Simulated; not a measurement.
# CoSi2/Si/NiSi2: the effect of an inserted layer, part 5 of 8

Aim: how does a layer inserted at one face change the conductance of CoSi2/Si/NiSi2? The lower electrode is CoSi2 fluorite(111), the upper one NiSi2 fluorite(111); the barrier is Si diamond(111) (whole bilayers). In the first transport cell, after relaxation, the nearest pair of electrode and barrier is Si–Si at 2.38 Å, along the normal, at the lower face and Si–Si at 2.36 Å, along the normal, at the upper one. Added layers are forced onto the same net, whatever their own spacing. All share a net of side 3.79 Å, which strains the lower electrode by +0.0 %, the upper one by -1.3 % and the barrier by -2.0 %, against typed lattice constants near PBE's. The first steps treat the bulk electrodes alone.

PBE DFT, plane waves, PAW files (the session's first sound run).

So far, transmission at the Fermi level (a spin, zone mean): step 5 (transmission over a wide range of energy, inserted clean, atomic planes in the …) 0.0645; step 6 (conductance, inserted clean, atomic planes in the barrier 6) 0.0667. Also channels of the lower lead: step 5 1.27; step 6 1.29.

### 7. Relaxation, 15 atoms, inserted 1 monolayer of Ti at the left face

This step: PBE DFT, plane waves, PAW files.

System of this step: CoSi2/1 monolayer of Ti/Si/NiSi2. The cell holds 15 atoms: 12 Si, 1 Co, 1 Ti and 1 Ni. Its edges and angles: a = 3.790 Å, b = 3.790 Å, c = 36.176 Å, α = 90.0°, β = 90.0°, γ = 120.0°. Vacuum lies along c.

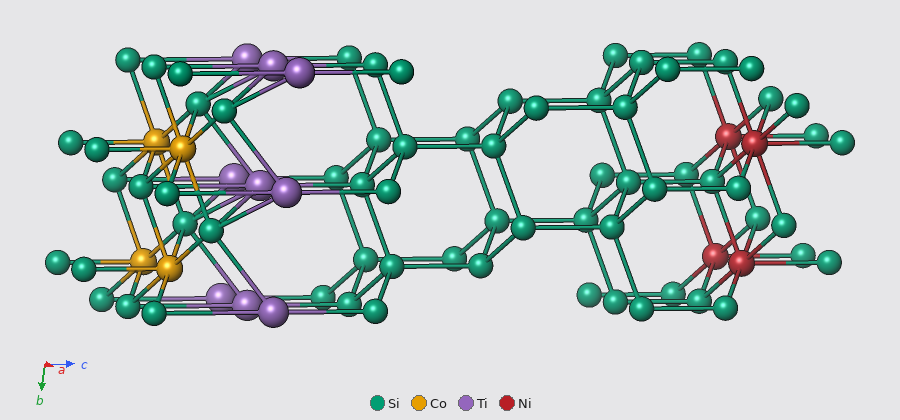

The cell of this step (silicon teal, cobalt orange, titanium purple, nickel red). 2×2×1 cells are drawn. Some periodic images of atoms are drawn too.

The new interface needs a relaxation of its own, since bond lengths at the faces set the dipole and the overlap. A short slab in vacuum serves: only the barrier and the layers next to it are taken over, and later cells can add or drop layers in the barrier's middle. The dipole correction removes the field that unlike faces would set up across the vacuum.

input.yaml reads:

```yaml
crystal:
  lattice:
    - [3.79, 0.0, 0.0]
    - [-1.895, 3.2822362803, 0.0]
    - [0.0, 0.0, 36.1760198426]
  atoms:
    - { symbol: Si, position: [0.33333333, 0.66666667, 0.2211409667] }
    - { symbol: Si, position: [0.0, 0.0, 0.2639130881] }
    - { symbol: Co, position: [0.33333333, 0.66666667, 0.2852991488] }
    - { symbol: Si, position: [0.66666667, 0.33333333, 0.3066852095] }
    - { symbol: Ti, position: [0.0, 0.0, 0.3531837351] }
    - { symbol: Si, position: [0.0, 0.0, 0.4294773686] }
    - { symbol: Si, position: [0.33333333, 0.66666667, 0.4516095347] }
    - { symbol: Si, position: [0.33333333, 0.66666667, 0.5180060331] }
    - { symbol: Si, position: [0.66666667, 0.33333333, 0.5401381992] }
    - { symbol: Si, position: [0.66666667, 0.33333333, 0.6065346976] }
    - { symbol: Si, position: [0.0, 0.0, 0.6286668637] }
    - { symbol: Si, position: [0.0, 0.0, 0.691415613] }
    - { symbol: Ni, position: [0.33333333, 0.66666667, 0.7132764681] }
    - { symbol: Si, position: [0.66666667, 0.33333333, 0.7351373232] }
    - { symbol: Si, position: [0.33333333, 0.66666667, 0.7788590333] }
kpoints:
  mp_grid: { grid: [8, 8, 1] }
scf:
  occupations: { method: fermi_dirac, width: 0.1 }
  max_iter: 150
hamiltonian:
  xc: pbe
efield:
  axis: 3
  dipole_correction: true
relax:
  f_tol: 0.04
  max_steps: 60
output:
  forces: true
```

The run is started by

```
$ dft run input.yaml --threads 8 --pin off --max-ram 24576MiB --backend cpu --events-out ev --progress --plain --runs-dir out
```

Numbers of over 12 decimals in the logs are rounded to 6 here.

Output:

```text
[...]
Crystal: 15 atoms, lattice volume = 450.018 Å³
Basis set: ecut = 420 eV, 8797 PW (Γ), exchange–correlation on 54×54×486 points (8 copies of the dense FFT grid, shifted against one another)
Bands: 63, of which v1, the nominal top of the filled ones, is band 48 counted from 1 (47 counted from 0)
Symmetry: 6 space group operations
[...]
k-points: 10 of 64 (time reversal used)
[...]
SCF iter   1: F=—  HF=-21093.692731 eV  |F-HF|=—  |Δ(HF+E_count)|=         —  Δρ=9.90e-3  dr2=1.12e1  ethr=1.77e-3  p=0.020 e·Å  D=7.95e-3 V/Å  ΔV_dip=-0.29 eV  dr2_dipole=8.73e0  V_vac-E_F(+/−)=4.67/4.96 eV  ⟨swp⟩=11.0  Hψ=3591  notcnv=0
[...]
SCF iter   7: F=-21093.547789 eV  HF=-21093.547806 eV  |F-HF|=1.69e-5  |Δ(HF+E_count)|=   1.79e-5  Δρ=2.56e-5  dr2=1.49e-5  ethr=4.21e-8  p=-0.004 e·Å  D=-1.68e-3 V/Å  ΔV_dip=0.06 eV  dr2_dipole=3.81e-6  V_vac-E_F(+/−)=5.28/5.22 eV  ⟨swp⟩=3.8  Hψ=2542  notcnv=0
SCF 1 converged in 7 iterations: F = -21093.547789 eV  dr2 = 1.49e-5
[...]
relax step   1: F+E_penalty+E_count = -21093.54778889 eV  Δ(F+E_penalty+E_count) = +0.000e0 eV  max|allowed force component| = 1.095e0 eV/Å  Δτ_max = 0.0000 Å  (7 SCF iters, dr2 threshold 4.00e-5 eV, accepted)
[...]
SCF iter   1: F=—  HF=-21094.413000 eV  |F-HF|=—  |Δ(HF+E_count)|=         —  Δρ=1.92e-2  dr2=2.65e1  ethr=3.10e-3  p=-0.004 e·Å  D=-1.68e-3 V/Å  ΔV_dip=0.06 eV  dr2_dipole=1.19e1  V_vac-E_F(+/−)=5.45/5.39 eV  ⟨swp⟩=6.0  Hψ=2129  notcnv=0  defer=4
[...]
SCF iter   7: F=-21094.098535 eV  HF=-21094.098591 eV  |F-HF|=5.56e-5  |Δ(HF+E_count)|=   4.30e-5  Δρ=7.71e-5  dr2=6.82e-5  ethr=7.89e-8  p=0.001 e·Å  D=3.84e-4 V/Å  ΔV_dip=-0.01 eV  dr2_dipole=1.67e-5  V_vac-E_F(+/−)=5.33/5.34 eV  ⟨swp⟩=4.2  Hψ=2754  notcnv=0
SCF 2 converged in 7 iterations: F = -21094.098535 eV  dr2 = 6.82e-5
relax step   2: F+E_penalty+E_count = -21094.09853512 eV  Δ(F+E_penalty+E_count) = -5.507e-1 eV  max|allowed force component| = 7.766e-1 eV/Å  Δτ_max = 0.1948 Å  (7 SCF iters, dr2 threshold 7.49e-5 eV, accepted)
SCF iter   1: F=—  HF=-21094.426147 eV  |F-HF|=—  |Δ(HF+E_count)|=         —  Δρ=1.49e-2  dr2=1.21e1  ethr=3.10e-3  p=0.001 e·Å  D=3.83e-4 V/Å  ΔV_dip=-0.01 eV  dr2_dipole=4.01e0  V_vac-E_F(+/−)=5.45/5.46 eV  ⟨swp⟩=5.0  Hψ=2024  notcnv=0  defer=8
[...]
SCF iter   7: F=-21094.232171 eV  HF=-21094.232178 eV  |F-HF|=7.14e-6  |Δ(HF+E_count)|=   1.54e-6  Δρ=4.59e-5  dr2=1.21e-5  ethr=3.97e-8  p=-0.002 e·Å  D=-6.86e-4 V/Å  ΔV_dip=0.02 eV  dr2_dipole=3.33e-6  V_vac-E_F(+/−)=5.38/5.36 eV  ⟨swp⟩=4.0  Hψ=2721  notcnv=0
SCF 3 converged in 7 iterations: F = -21094.232171 eV  dr2 = 1.21e-5
relax step   3: F+E_penalty+E_count = -21094.23217085 eV  Δ(F+E_penalty+E_count) = -1.336e-1 eV  max|allowed force component| = 4.835e-1 eV/Å  Δτ_max = 0.1910 Å  (7 SCF iters, dr2 threshold 3.77e-5 eV, accepted)
[...]
relax step   4: F+E_penalty+E_count = -21094.22700590 eV  Δ(F+E_penalty+E_count) = +5.165e-3 eV  max|allowed force component| = 3.902e-1 eV/Å  Δτ_max = 0.1885 Å  (7 SCF iters, dr2 threshold 9.06e-5 eV, rejected (line search))
[...]
relax step   5: F+E_penalty+E_count = -21094.27238958 eV  Δ(F+E_penalty+E_count) = -4.022e-2 eV  max|allowed force component| = 7.318e-2 eV/Å  Δτ_max = 0.0905 Å  (10 SCF iters, accepted)
SCF iter   1: F=—  HF=-21094.279355 eV  |F-HF|=—  |Δ(HF+E_count)|=         —  Δρ=1.82e-3  dr2=1.04e-1  ethr=5.06e-4  p=-0.009 e·Å  D=-3.60e-3 V/Å  ΔV_dip=0.13 eV  dr2_dipole=3.65e-2  V_vac-E_F(+/−)=5.42/5.29 eV  ⟨swp⟩=3.1  Hψ=1412  notcnv=0  defer=16
[...]
SCF iter   9: F=-21094.275651 eV  HF=-21094.275651 eV  |F-HF|=1.89e-10  |Δ(HF+E_count)|=   1.16e-7  Δρ=1.84e-6  dr2=1.73e-8  ethr=1.05e-10  p=-0.008 e·Å  D=-3.39e-3 V/Å  ΔV_dip=0.12 eV  dr2_dipole=9.45e-10  V_vac-E_F(+/−)=5.41/5.29 eV  ⟨swp⟩=4.8  Hψ=2044  notcnv=0
SCF 6 converged in 9 iterations: F = -21094.275651 eV  dr2 = 1.73e-8
relax step   6: F+E_penalty+E_count = -21094.27565054 eV  Δ(F+E_penalty+E_count) = -3.261e-3 eV  max|allowed force component| = 1.895e-2 eV/Å  Δτ_max = 0.0465 Å  (9 SCF iters, accepted)
SCF converged after 9 iterations
Free energy (F): -21094.275651 eV
[...]
Internal energy: -21094.035652 eV  (E = F + TS)
E sigma→0 (E₀):  -21094.155651 eV
Entropy (-TS):   -0.239998 eV (-16.000 meV/atom)
Fermi energy:    2.606896 eV
Dipole field:    D = -0.003361 V/Å  (p = -0.008359 e·Å, saw-weighted, corrected)
Work function:   Φ+ = 5.4107 eV   Φ− = 5.2892 eV
[...]
--- Forces (eV/Å), atoms counted from 1 ---
  atom   1  Si    -0.00000000     0.00000000     0.00149593
  atom   2  Si     0.00000000     0.00000000    -0.00031314
  atom   3  Co     0.00000000    -0.00000000     0.00812428
  atom   4  Si     0.00000000     0.00000000     0.00758702
  atom   5  Ti     0.00000000     0.00000000    -0.00266955
  atom   6  Si     0.00000000    -0.00000000     0.00041581
  atom   7  Si     0.00000000     0.00000000     0.00173044
  atom   8  Si     0.00000000    -0.00000000    -0.00505906
  atom   9  Si     0.00000000     0.00000000     0.00127050
  atom  10  Si     0.00000000    -0.00000000    -0.00183308
  atom  11  Si    -0.00000000     0.00000000    -0.00704224
  atom  12  Si     0.00000000     0.00000000     0.01625528
  atom  13  Ni     0.00000000    -0.00000000    -0.01894899
  atom  14  Si     0.00000000    -0.00000000     0.00340552
  atom  15  Si     0.00000000    -0.00000000    -0.00443189
  max |Σ_I F_I| component: 1.32e-5 eV/Å
--- Relaxed structure (6 steps of the walk, 5 accepted, 0 SCFs on fresh bases) ---
  F+E_penalty+E_count = -21094.27565054 eV   max|allowed force component| = 1.895e-2 eV/Å
  atoms:
    - { symbol: Si, position: [0.333333, 0.666667, 0.233264] }
    - { symbol: Si, position: [1.9737298228195835e-17, -3.2895497012527144e-17, 0.271167] }
    - { symbol: Co, position: [0.333333, 0.666667, 0.298999] }
    - { symbol: Si, position: [0.666667, 0.333333, 0.315701] }
    - { symbol: Ti, position: [1.9737298228195832e-17, -3.289549701252715e-17, 0.351130] }
    - { symbol: Si, position: [1.973729822819582e-17, -3.2895497012527175e-17, 0.422590] }
    - { symbol: Si, position: [0.333333, 0.666667, 0.446295] }
    - { symbol: Si, position: [0.333333, 0.666667, 0.511895] }
    - { symbol: Si, position: [0.666667, 0.333333, 0.534801] }
    - { symbol: Si, position: [0.666667, 0.333333, 0.600389] }
    - { symbol: Si, position: [1.9737298228195817e-17, -3.289549701252718e-17, 0.623146] }
    - { symbol: Si, position: [1.9737298228195814e-17, -3.289549701252719e-17, 0.688313] }
    - { symbol: Ni, position: [0.333333, 0.666667, 0.713137] }
    - { symbol: Si, position: [0.666667, 0.333333, 0.735152] }
    - { symbol: Si, position: [0.333333, 0.666667, 0.777365] }
```

Elapsed: 19 s, on 8 threads of Arm Neoverse V2, shared host; peak memory 1.5 GiB.

Relaxation path:

```csv
step,energy less that of the first step (eV),largest force component (eV/Å)
1,0.0000,1.0949
2,-0.5507,0.7766
3,-0.6844,0.4835
4,-0.6792,0.3902
5,-0.7246,0.0732
6,-0.7279,0.0189
```

Relaxation step 4 was tried and not accepted.

The run keeps the 6 symmetry operations that it works with, so distortions that break them were not tested.

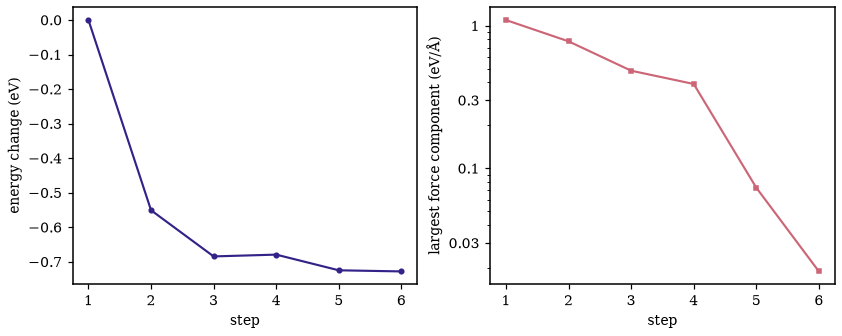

Energy and largest force along the relaxation.

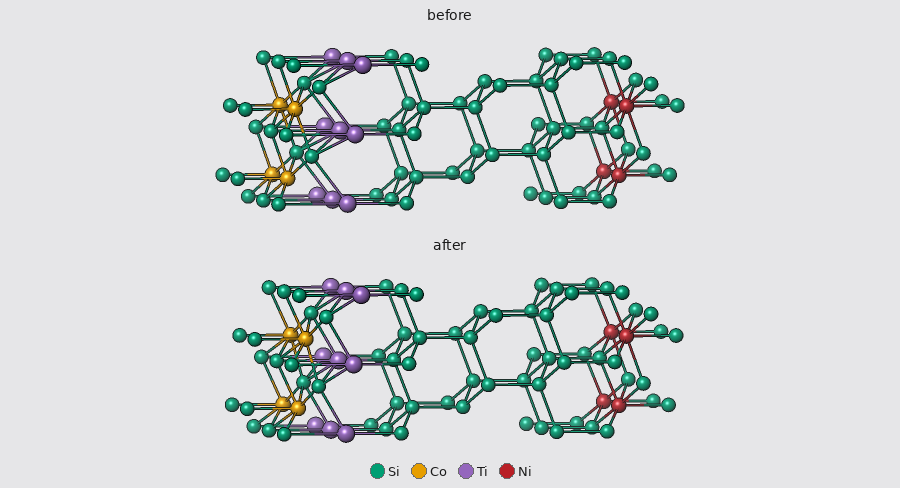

The structure before and after the relaxation, drawn at the same scale.

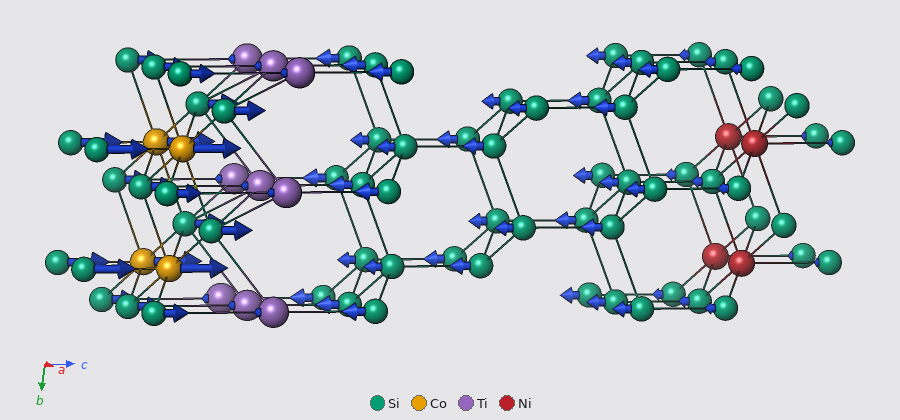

Displacements in the relaxation, exaggerated; the longest in the cell stands for 0.50 Å. 2×2×1 cells are drawn. Some periodic images of atoms are drawn too.

The atoms that moved most (Å):

```csv
atom,dx,dy,dz,length
Co3,0.000,0.000,0.496,0.496
Si1,0.000,0.000,0.439,0.439
Si4,0.000,0.000,0.326,0.326
Si2,0.000,0.000,0.262,0.262
Si6,0.000,0.000,-0.249,0.249
Si10,0.000,0.000,-0.222,0.222
Si8,0.000,0.000,-0.221,0.221
Si11,0.000,0.000,-0.200,0.200
```

Numbers from this step:

* free energy: -21094.2757 eV
* Fermi energy: 2.607 eV
* work function, upper face: 5.411 eV
* work function, lower face: 5.289 eV
* dipole moment: -0.008359 e·Å
* dipole field: -0.003361 V/Å

The largest force component on a free atom ends at 0.019 eV/Å. The work functions of the outer faces are 5.29 and 5.41 eV.

(Continued in part 6 of 8.)

[Logs are printed without paths, hosts, clocks, repeated set-up lines and the standing remarks that a program may print on its own settings, such as how far it seeks lower states.]

[Hosts, paths, dates, database ids (printed as entryN), source tags and the programs' standing remarks are cut or masked in the printed files.]
